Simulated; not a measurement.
# N on Ru(0001): change of the work function

Aim: the work function of Ru(0001) at several coverages of N (fcc site), and the dipole that each adsorbate carries.

Main program and level: unnamed code; plane-wave DFT, PBE, built-in PAW.

## Step 1: The starting structure

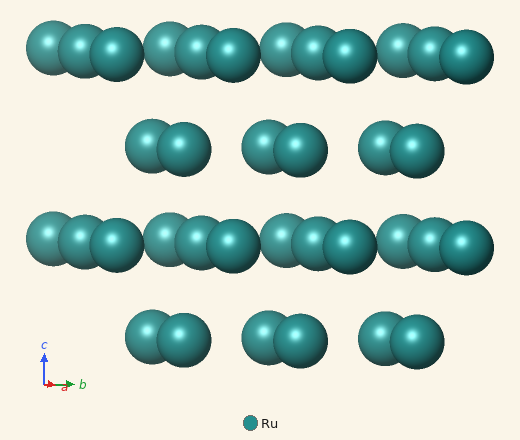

Start, viewed from the side, with the c axis up; ruthenium teal. 2×3×1 cells are drawn. Some periodic images of atoms are drawn too.

The cell holds 4 atoms: 4 Ru. Its edges and angles: a = 2.700 Å, b = 2.700 Å, c = 24.415 Å, α = 90.0°, β = 90.0°, γ = 60.0°. Vacuum lies along c.

## Step 2: The clean slab

The bare slab comes first, as the zero from which every change is counted. The two lowest layers are held at bulk places and the upper ones relax. The dipole correction removes the false field that a one-sided slab makes across the periodic vacuum, so each face gets a flat vacuum level of its own.

input.yaml

```yaml
crystal:
  lattice:
    - [2.7, 0.0, 0.0]
    - [1.35, 2.3382685902, 0.0]
    - [0.0, 0.0, 24.4152]
  atoms:
    - { symbol: Ru, position: [0.6666666667, 0.6666666667, 0.3686228251] }
    - { symbol: Ru, position: [0.0, 0.0, 0.4562076084] }
    - { symbol: Ru, position: [0.6666666667, 0.6666666667, 0.5437923916] }
    - { symbol: Ru, position: [0.0, 0.0, 0.6313771749] }
kpoints:
  mp_grid: { grid: [12, 12, 1] }
hamiltonian:
  xc: pbe
scf:
  occupations: { method: fermi_dirac, width: 0.1 }
  convergence: { dr2_threshold: 1.0e-08 }
efield:
  axis: 3
  dipole_correction: true
  ramp_position: 0.97
  ramp_width: 0.06
relax:
  f_tol: 0.02
  max_steps: 60
  constraints: [{ sites: [0, 1] }]
output:
  write_potential: true
  write_density: true
  volumetric_format: npy
```

Command:

```sh
> dft run input.yaml --threads 4 --pin off --max-ram 16384MiB --backend cpu --events-out ev --progress --plain --runs-dir out
```

Numbers of over 12 decimals in the logs are rounded to 6 here.

What it wrote:

```text
Engine: dft, aarch64-unknown-linux-gnu
Pseudopotentials: kind: paw
Pseudopotential: Ru, paw, valence charge 16, recommended cutoff 420 eV (normal), Ru.paw
Functional definition: PBE
  parameter kappa = 0.804
  parameter beta = 0.066725
  exchange = pbe_x(kappa = kappa, mu = beta*pi^2/3)
  correlation = pbe_c(beta = beta)
Crystal: 4 atoms, lattice volume = 154.141 Å³
Basis set: ecut = 420 eV, 3063 PW (Γ), exchange–correlation on 40×40×360 points (8 copies of the dense FFT grid, shifted against one another)
Bands: 39, of which v1, the nominal top of the filled ones, is band 32 counted from 1 (31 counted from 0)
Symmetry: 6 space group operations
k-points: 19 of 144 (time reversal used)
Non-local potential: Ru, projectors of the file, l = 0: 3, l = 1: 2, l = 2: 2, l = 3: 1
PAW form: soft (Blöchl's): semilocal exchange-correlation on the pseudo side does not see the compensation charge
PAW one-centre angular grid: Ru, 590 points (default); XC on 64 Gauss nodes
Initial density: superposition of atomic densities (neutral atoms: chi_scale 0, normalization atom), corrected by the library's trained network
Initial wavefunctions: pseudopotential atomic-orbital guess
Functional: x = pbe(κ = 0.804, μ = 0.219515), c = pbe(β = 0.066725)
SCF iter   1: F=—  HF=-23512.726011 eV  |F-HF|=—  |Δ(HF+E_count)|=         —  Δρ=8.02e-3  dr2=4.20e-1  ethr=1.77e-3  p=0.000 e·Å  D=2.55e-14 V/Å  ΔV_dip=-0.00 eV  dr2_dipole=4.18e-8  V_vac-E_F(+/−)=4.75/4.75 eV  ⟨swp⟩=7.4  Hψ=3258  notcnv=0
efield: sawtooth ramp at fractional position 0.9700 (set: `efield.ramp_position`, or a place that a band, a saddle search or an elastic batch's reference lends), width 0.0600; the density the first Hamiltonian is built on has a dipole p = 0.000 e·Å; the dipole correction subtracts the counter field D = 2.55e-14 V/Å, which shifts the + side's vacuum level by -0.00 eV against the − side's; the planar-averaged density in the ramp window peaks in size at 5.1e-6 e/Å³
preconditioner: auto → LDOS  [metal: Δε(μ)=0.040 eV  Ē_g=4.722 eV  σ=0.100 eV  W_gap=0.10  n_scr=18 (ndim 8)  ℏωp=16.9 eV  f_vac=0.584  D(μ)=4.50/eV (n_scr^D=16)  β→1.0]
SCF iter   2: F=—  HF=-23512.720745 eV  |F-HF|=—  |Δ(HF+E_count)|=   5.27e-3  Δρ=3.31e-3  dr2=3.80e-2  ethr=6.57e-4  p=-0.000 e·Å  D=-1.91e-5 V/Å  ΔV_dip=0.00 eV  dr2_dipole=4.73e-7  V_vac-E_F(+/−)=5.00/5.00 eV  ⟨swp⟩=1.5  Hψ=919  notcnv=0
SCF iter   3: F=—  HF=-23512.717886 eV  |F-HF|=—  |Δ(HF+E_count)|=   2.86e-3  Δρ=6.79e-4  dr2=8.55e-4  ethr=5.94e-5  p=-0.000 e·Å  D=-7.45e-6 V/Å  ΔV_dip=0.00 eV  dr2_dipole=3.12e-7  V_vac-E_F(+/−)=5.05/5.05 eV  ⟨swp⟩=2.0  Hψ=932  notcnv=0
SCF iter   4: F=—  HF=-23512.717814 eV  |F-HF|=—  |Δ(HF+E_count)|=   7.16e-5  Δρ=1.58e-4  dr2=1.09e-4  ethr=1.34e-6  p=-0.000 e·Å  D=-6.72e-6 V/Å  ΔV_dip=0.00 eV  dr2_dipole=3.71e-8  V_vac-E_F(+/−)=5.07/5.07 eV  ⟨swp⟩=2.1  Hψ=1171  notcnv=0
SCF iter   5: F=—  HF=-23512.717807 eV  |F-HF|=—  |Δ(HF+E_count)|=   7.22e-6  Δρ=5.25e-5  dr2=8.28e-6  ethr=1.71e-7  p=0.000 e·Å  D=1.09e-6 V/Å  ΔV_dip=-0.00 eV  dr2_dipole=6.52e-10  V_vac-E_F(+/−)=5.08/5.08 eV  ⟨swp⟩=2.2  Hψ=1114  notcnv=0
SCF iter   6: F=—  HF=-23512.717808 eV  |F-HF|=—  |Δ(HF+E_count)|=   7.84e-7  Δρ=2.85e-5  dr2=1.76e-6  ethr=1.29e-8  p=-0.000 e·Å  D=-2.98e-6 V/Å  ΔV_dip=0.00 eV  dr2_dipole=1.16e-11  V_vac-E_F(+/−)=5.09/5.09 eV  ⟨swp⟩=3.0  Hψ=1433  notcnv=0
SCF iter   7: F=—  HF=-23512.717807 eV  |F-HF|=—  |Δ(HF+E_count)|=   1.27e-7  Δρ=8.99e-6  dr2=2.28e-7  ethr=2.75e-9  p=0.000 e·Å  D=5.84e-8 V/Å  ΔV_dip=-0.00 eV  dr2_dipole=4.45e-11  V_vac-E_F(+/−)=5.09/5.09 eV  ⟨swp⟩=2.5  Hψ=1217  notcnv=0
SCF iter   8: F=—  HF=-23512.717808 eV  |F-HF|=—  |Δ(HF+E_count)|=   1.93e-7  Δρ=3.54e-6  dr2=2.81e-8  ethr=3.56e-10  p=-0.000 e·Å  D=-1.02e-7 V/Å  ΔV_dip=0.00 eV  dr2_dipole=1.70e-14  V_vac-E_F(+/−)=5.09/5.09 eV  ⟨swp⟩=2.8  Hψ=1346  notcnv=0
SCF iter   9: F=-23512.717808 eV  HF=-23512.717808 eV  |F-HF|=1.65e-9  |Δ(HF+E_count)|=   2.22e-8  Δρ=1.12e-6  dr2=1.93e-9  ethr=1.56e-11  p=-0.000 e·Å  D=-1.49e-7 V/Å  ΔV_dip=0.00 eV  dr2_dipole=2.06e-13  V_vac-E_F(+/−)=5.09/5.09 eV  ⟨swp⟩=10.6  Hψ=5507  notcnv=0
SCF 1 converged in 9 iterations: F = -23512.717808 eV  dr2 = 1.93e-9
  greatest PAW one-centre occupation: 0.998 electrons in one spin orbital (limit 2), on the Ru atom at site 3 (counted from 0), in its partial waves of l = 0
relax step   1: F+E_penalty+E_count = -23512.71780769 eV  Δ(F+E_penalty+E_count) = +0.000e0 eV  max|allowed force component| = 5.365e-1 eV/Å  Δτ_max = 0.0000 Å  (9 SCF iters, accepted)
Initial density: handed on by an earlier stage of this run
Initial wavefunctions: those handed on with the density
iter 1 solved again at ethr=2.79e-4 eV; its pass at ethr=3.10e-3 eV (dr2=1.79e-1 eV) is discarded
SCF iter   1: F=—  HF=-23512.732681 eV  |F-HF|=—  |Δ(HF+E_count)|=         —  Δρ=4.18e-3  dr2=1.61e-1  ethr=2.79e-4  p=-0.000 e·Å  D=-3.92e-8 V/Å  ΔV_dip=0.00 eV  dr2_dipole=5.05e-2  V_vac-E_F(+/−)=5.08/5.08 eV  ⟨swp⟩=1.4  Hψ=2246  notcnv=0
efield: sawtooth ramp at fractional position 0.9700 (set: `efield.ramp_position`, or a place that a band, a saddle search or an elastic batch's reference lends), width 0.0600; the density the first Hamiltonian is built on has a dipole p = -0.000 e·Å; the dipole correction subtracts the counter field D = -3.92e-8 V/Å, which shifts the + side's vacuum level by +0.00 eV against the − side's; the planar-averaged density in the ramp window peaks in size at 1.2e-6 e/Å³
preconditioner: auto → LDOS  [metal: Δε(μ)=0.011 eV  Ē_g=4.777 eV  σ=0.100 eV  W_gap=0.03  n_scr=18 (ndim 8)  ℏωp=16.9 eV  f_vac=0.589  D(μ)=4.80/eV (n_scr^D=18)  β→1.0]
SCF iter   2: F=—  HF=-23512.729634 eV  |F-HF|=—  |Δ(HF+E_count)|=   3.05e-3  Δρ=1.47e-3  dr2=8.73e-3  ethr=2.51e-4  p=0.001 e·Å  D=1.54e-3 V/Å  ΔV_dip=-0.04 eV  dr2_dipole=1.08e-3  V_vac-E_F(+/−)=5.04/5.07 eV  ⟨swp⟩=1.8  Hψ=865  notcnv=0
SCF iter   3: F=—  HF=-23512.729688 eV  |F-HF|=—  |Δ(HF+E_count)|=   5.40e-5  Δρ=1.46e-3  dr2=8.06e-3  ethr=1.36e-5  p=0.002 e·Å  D=1.78e-3 V/Å  ΔV_dip=-0.04 eV  dr2_dipole=1.74e-4  V_vac-E_F(+/−)=5.04/5.08 eV  ⟨swp⟩=2.9  Hψ=1565  notcnv=0
SCF iter   4: F=—  HF=-23512.727755 eV  |F-HF|=—  |Δ(HF+E_count)|=   1.93e-3  Δρ=1.69e-4  dr2=7.46e-5  ethr=1.26e-5  p=0.001 e·Å  D=1.75e-3 V/Å  ΔV_dip=-0.04 eV  dr2_dipole=2.30e-6  V_vac-E_F(+/−)=5.03/5.07 eV  ⟨swp⟩=2.4  Hψ=1137  notcnv=0
SCF iter   5: F=—  HF=-23512.727757 eV  |F-HF|=—  |Δ(HF+E_count)|=   2.03e-6  Δρ=6.38e-5  dr2=1.06e-5  ethr=1.17e-7  p=0.001 e·Å  D=1.73e-3 V/Å  ΔV_dip=-0.04 eV  dr2_dipole=2.00e-7  V_vac-E_F(+/−)=5.03/5.07 eV  ⟨swp⟩=3.2  Hψ=1576  notcnv=0
SCF iter   6: F=—  HF=-23512.727763 eV  |F-HF|=—  |Δ(HF+E_count)|=   5.90e-6  Δρ=2.64e-5  dr2=1.28e-6  ethr=1.66e-8  p=0.001 e·Å  D=1.75e-3 V/Å  ΔV_dip=-0.04 eV  dr2_dipole=6.23e-9  V_vac-E_F(+/−)=5.03/5.07 eV  ⟨swp⟩=2.3  Hψ=1096  notcnv=0
SCF iter   7: F=—  HF=-23512.727764 eV  |F-HF|=—  |Δ(HF+E_count)|=   6.93e-7  Δρ=6.73e-6  dr2=1.28e-7  ethr=2.01e-9  p=0.002 e·Å  D=1.77e-3 V/Å  ΔV_dip=-0.04 eV  dr2_dipole=1.80e-8  V_vac-E_F(+/−)=5.03/5.07 eV  ⟨swp⟩=3.2  Hψ=1481  notcnv=0
SCF iter   8: F=—  HF=-23512.727764 eV  |F-HF|=—  |Δ(HF+E_count)|=   1.54e-7  Δρ=2.57e-6  dr2=1.73e-8  ethr=2.01e-10  p=0.002 e·Å  D=1.76e-3 V/Å  ΔV_dip=-0.04 eV  dr2_dipole=5.74e-11  V_vac-E_F(+/−)=5.03/5.07 eV  ⟨swp⟩=2.6  Hψ=1265  notcnv=0
SCF iter   9: F=-23512.727764 eV  HF=-23512.727764 eV  |F-HF|=1.10e-8  |Δ(HF+E_count)|=   8.54e-8  Δρ=8.42e-7  dr2=1.45e-9  ethr=1.56e-11  p=0.002 e·Å  D=1.77e-3 V/Å  ΔV_dip=-0.04 eV  dr2_dipole=8.76e-11  V_vac-E_F(+/−)=5.03/5.07 eV  ⟨swp⟩=10.9  Hψ=5451  notcnv=0
SCF 2 converged in 9 iterations: F = -23512.727764 eV  dr2 = 1.45e-9
relax step   2: F+E_penalty+E_count = -23512.72776402 eV  Δ(F+E_penalty+E_count) = -9.956e-3 eV  max|allowed force component| = 2.640e-1 eV/Å  Δτ_max = 0.0631 Å  (9 SCF iters, accepted)
SCF iter   1: F=—  HF=-23512.732127 eV  |F-HF|=—  |Δ(HF+E_count)|=         —  Δρ=2.15e-3  dr2=4.13e-2  ethr=5.39e-4  p=0.002 e·Å  D=1.77e-3 V/Å  ΔV_dip=-0.04 eV  dr2_dipole=1.13e-2  V_vac-E_F(+/−)=5.03/5.08 eV  ⟨swp⟩=2.5  Hψ=1222  notcnv=0
efield: sawtooth ramp at fractional position 0.9700 (set: `efield.ramp_position`, or a place that a band, a saddle search or an elastic batch's reference lends), width 0.0600; the density the first Hamiltonian is built on has a dipole p = 0.002 e·Å; the dipole correction subtracts the counter field D = 1.77e-3 V/Å, which shifts the + side's vacuum level by -0.04 eV against the − side's; the planar-averaged density in the ramp window peaks in size at 1.5e-6 e/Å³
preconditioner: auto → LDOS  [metal: Δε(μ)=0.014 eV  Ē_g=4.748 eV  σ=0.100 eV  W_gap=0.03  n_scr=18 (ndim 8)  ℏωp=16.9 eV  f_vac=0.586  D(μ)=4.73/eV (n_scr^D=18)  β→1.0]
SCF iter   2: F=—  HF=-23512.731430 eV  |F-HF|=—  |Δ(HF+E_count)|=   6.97e-4  Δρ=7.28e-4  dr2=2.45e-3  ethr=6.45e-5  p=0.001 e·Å  D=1.56e-3 V/Å  ΔV_dip=-0.04 eV  dr2_dipole=5.81e-4  V_vac-E_F(+/−)=5.04/5.08 eV  ⟨swp⟩=1.3  Hψ=911  notcnv=0
SCF iter   3: F=—  HF=-23512.731343 eV  |F-HF|=—  |Δ(HF+E_count)|=   8.72e-5  Δρ=6.75e-4  dr2=1.60e-3  ethr=3.83e-6  p=0.001 e·Å  D=1.09e-3 V/Å  ΔV_dip=-0.03 eV  dr2_dipole=1.21e-4  V_vac-E_F(+/−)=5.05/5.07 eV  ⟨swp⟩=3.1  Hψ=1548  notcnv=0
SCF iter   4: F=—  HF=-23512.731020 eV  |F-HF|=—  |Δ(HF+E_count)|=   3.23e-4  Δρ=9.48e-5  dr2=2.67e-5  ethr=2.50e-6  p=0.001 e·Å  D=1.20e-3 V/Å  ΔV_dip=-0.03 eV  dr2_dipole=7.96e-8  V_vac-E_F(+/−)=5.05/5.07 eV  ⟨swp⟩=2.0  Hψ=1076  notcnv=0
SCF iter   5: F=—  HF=-23512.731020 eV  |F-HF|=—  |Δ(HF+E_count)|=   6.03e-7  Δρ=2.91e-5  dr2=1.95e-6  ethr=4.17e-8  p=0.001 e·Å  D=1.21e-3 V/Å  ΔV_dip=-0.03 eV  dr2_dipole=2.55e-7  V_vac-E_F(+/−)=5.04/5.07 eV  ⟨swp⟩=3.1  Hψ=1467  notcnv=0
SCF iter   6: F=—  HF=-23512.731025 eV  |F-HF|=—  |Δ(HF+E_count)|=   4.88e-6  Δρ=1.06e-5  dr2=2.20e-7  ethr=3.05e-9  p=0.001 e·Å  D=1.21e-3 V/Å  ΔV_dip=-0.03 eV  dr2_dipole=2.08e-9  V_vac-E_F(+/−)=5.05/5.07 eV  ⟨swp⟩=2.2  Hψ=1072  notcnv=0
SCF iter   7: F=—  HF=-23512.731026 eV  |F-HF|=—  |Δ(HF+E_count)|=   3.04e-7  Δρ=3.59e-6  dr2=4.54e-8  ethr=3.44e-10  p=0.001 e·Å  D=1.20e-3 V/Å  ΔV_dip=-0.03 eV  dr2_dipole=5.43e-9  V_vac-E_F(+/−)=5.05/5.07 eV  ⟨swp⟩=2.9  Hψ=1360  notcnv=0
SCF iter   8: F=-23512.731026 eV  HF=-23512.731026 eV  |F-HF|=2.10e-8  |Δ(HF+E_count)|=   4.07e-8  Δρ=1.12e-6  dr2=4.97e-9  ethr=1.56e-11  p=0.001 e·Å  D=1.20e-3 V/Å  ΔV_dip=-0.03 eV  dr2_dipole=1.47e-10  V_vac-E_F(+/−)=5.05/5.08 eV  ⟨swp⟩=10.9  Hψ=5658  notcnv=0
SCF 3 converged in 8 iterations: F = -23512.731026 eV  dr2 = 4.97e-9
relax step   3: F+E_penalty+E_count = -23512.73102571 eV  Δ(F+E_penalty+E_count) = -3.262e-3 eV  max|allowed force component| = 1.726e-2 eV/Å  Δτ_max = 0.0292 Å  (8 SCF iters, accepted)
NSCF: frozen V_eff on 19 k-points
the band table was solved once a step of the walk had ended and its energy, with any forces and stress, was formed, with the checks that follow a solve (3207 applications of the Hamiltonian). They found nothing against the state; the energy, forces and stress were not computed again (output.eigenvalues in the input reference)
WARN: The input density's exchange-correlation potential varies sharply where the density is thin. Do not read a vacuum level from v_tot or v_xc, or from such a field of the output density. On a cell that repeats whose density bears no net charge and no dipole along the vacuum's axis use v_es (v_loc + v_h of the components); under efield.dipole_correction with no amplitude use v_es + v_field, which holds any external [...]
SCF converged after 8 iterations
Free energy (F): -23512.731026 eV
Harris-Foulkes:  -23512.731026 eV  (|F-HF|=2.10e-8)
Internal energy: -23512.573717 eV  (E = F + TS)
E sigma→0 (E₀):  -23512.652371 eV
Entropy (-TS):   -0.157309 eV (-39.327 meV/atom)
Fermi energy:    5.070094 eV
Dipole field:    D = 0.001218 V/Å  (p = 0.001038 e·Å, saw-weighted, corrected)
Work function:   Φ+ = 5.0457 eV   Φ− = 5.0754 eV
Levels:          The Fermi level and band energies are counted from a zero that moves with the ramp; work functions are not
--- Per-component energies (eV) ---
  E_band       = -1382.396250
  E_kinetic    = 2053.424202
  E_local      = -108450.119539  (includes V_loc(G=0)·N_el)
  E_nonlocal   = 1374.134429
  E_hartree    = 52740.331170
  E_xc         = -759.224491
  E_vxc        = -952.769082  (∫ρ·V_xc dr)
  E_paw        = -13843.557206  (= ΣΔE_a)
  E_vpaw       = -887.740778  (= ΣTr[D̂ρ^β])
  E_aug_tail   = -0.000773  (compensation charges beyond the density's cutoff)
  E_efield     = 0.000001  (sawtooth field / dipole correction)
  E_vefield    = 0.000284  (∫n·V_field dr)
  E_ewald      = 43372.438490
  E_smearing   = -0.157309  (= −TS)
  E_closure    = -0.000000  (closes the sum)
  Σ components = -23512.731026   (vs F -23512.731026, Δ=0.00e0)
--- Forces (eV/Å), atoms counted from 1 ---
  atom   1  Ru     0.00000000    -0.00000000     0.47191100
  atom   2  Ru    -0.00000000     0.00000000    -0.45864794
  atom   3  Ru    -0.00000000    -0.00000000    -0.01725956
  atom   4  Ru    -0.00000000    -0.00000000     0.00398370
  max |Σ_I F_I| component: 1.28e-5 eV/Å
--- Band table (eV; the first three rows and the last of 19) ---
  k-point 0: bands = [... 28 lower, 3.1032, 3.1032, 3.3035, 4.2564, 4.2564, 5.1708, 5.2356, 5.2356, ... 3 higher]
  k-point 1: bands = [... 28 lower, 3.1352, 3.2707, 3.3655, 4.0857, 4.2001, 4.6895, 4.9614, 5.1771, ... 3 higher]
  k-point 2: bands = [... 28 lower, 3.2004, 3.4733, 3.6256, 3.7607, 4.0789, 4.3168, 4.8058, 5.0858, ... 3 higher]
  k-point 18: bands = [... 28 lower, 3.0217, 3.8651, 4.4540, 5.7029, 5.7380, 5.7613, 6.1990, 6.2368, ... 3 higher]
--- Relaxed structure (3 steps of the walk, 3 accepted, 0 SCFs on fresh bases) ---
  F+E_penalty+E_count = -23512.73102571 eV   max|allowed force component| = 1.726e-2 eV/Å
  atoms:
    - { symbol: Ru, position: [0.666667, 0.666667, 0.3686228251] }
    - { symbol: Ru, position: [0.0, 0.0, 0.456208] }
    - { symbol: Ru, position: [0.666667, 0.666667, 0.544587] }
    - { symbol: Ru, position: [-1.39364845673726e-18, 0, 0.629989] }
```

Wall time 8.8 s (4 threads of Arm Neoverse V1, shared host); peak memory 0.46 GiB.

The steps of the relaxation:

```csv
step,energy less that of the first step (eV),largest force component (eV/Å)
1,0.0000,0.5365
2,-0.0100,0.2640
3,-0.0132,0.0173
```

Forces are held to the 6 operations that the run works with; a distortion that breaks them can't arise in this run.

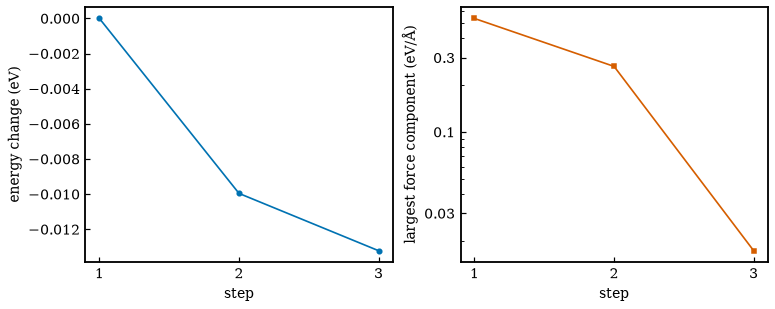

Energy and largest force along the relaxation.

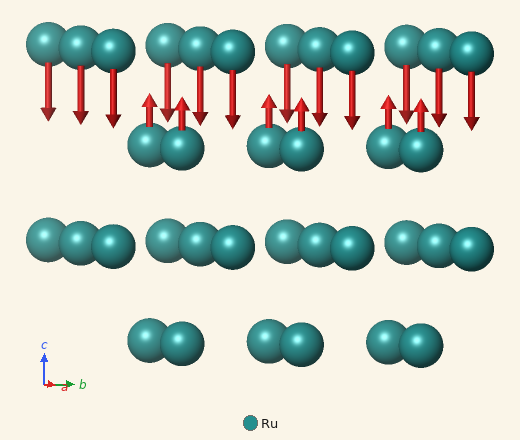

Displacements in the relaxation, exaggerated; the longest in the cell stands for 0.03 Å. 2×3×1 cells are drawn. Some periodic images of atoms are drawn too.

The atoms that moved most (Å):

```csv
atom,dx,dy,dz,length
Ru4,0.000,0.000,-0.034,0.034
Ru3,0.000,0.000,0.019,0.019
```

Final coordinates:

```xyz
4
Lattice="2.7000 0.0000 0.0000 1.3500 2.3383 0.0000 0.0000 0.0000 24.4152" Properties=species:S:1:pos:R:3
Ru    2.7000    1.5588    9.0000
Ru    0.0000    0.0000   11.1384
Ru    2.7000    1.5588   13.2962
Ru    0.0000    0.0000   15.3813
```

Numbers from this step:

```
energy at zero smearing        : -23512.6524 eV
work function, upper face      : 5.046 eV
work function, lower face      : 5.075 eV
dipole along the normal        : 0.001038 e·Å
step between the vacuum levels : -0.02975 eV
```

Running mean over 2.138 Å of the planar mean; the ramp of the sawtooth is left out. Table of electron's electrostatic potential energy less the Fermi level by z:

```csv
z (Å),electron's electrostatic potential energy less the Fermi level (eV)
3,5.08
4,5.07
5,5.07
6,4.98
7,3.94
8,-6.27
9,-14.2
10,-14.6
11,-14.8
12,-14.6
13,-14.9
14,-15.4
15,-14.8
16,-11.4
17,1.85
18,4.81
19,5.03
20,5.04
21,5.05
```

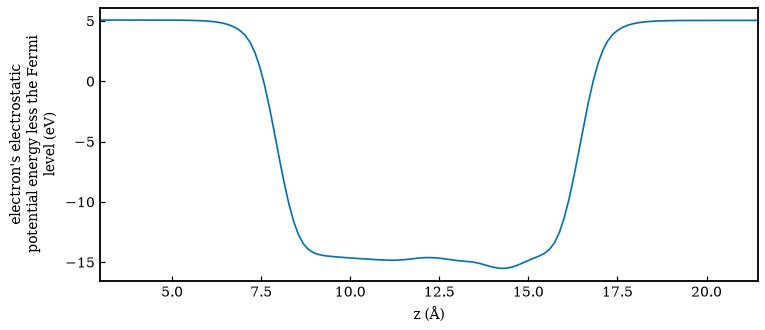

Electron's electrostatic potential energy less the Fermi level against z.

The relaxation took 3 steps and lowered the energy by 0.013 eV; the largest force on the free atoms ends at 0.017 eV/Å.

The work function of the upper face is 5.05 eV.

(Part 1 of 4 ends here.)

[Logs are printed without paths, hosts, clocks, repeated set-up lines and the standing remarks that a program may print on its own settings, such as how far it seeks lower states.]

[Hosts, paths, dates, database ids (printed as entryN), source tags and the programs' standing remarks are cut or masked in the printed files.]

[Maps of the electrostatic potential energy from the program leave out the sawtooth potential of an applied field or a dipole correction, so their vacuum need not be flat; planar profiles and work functions include it.]
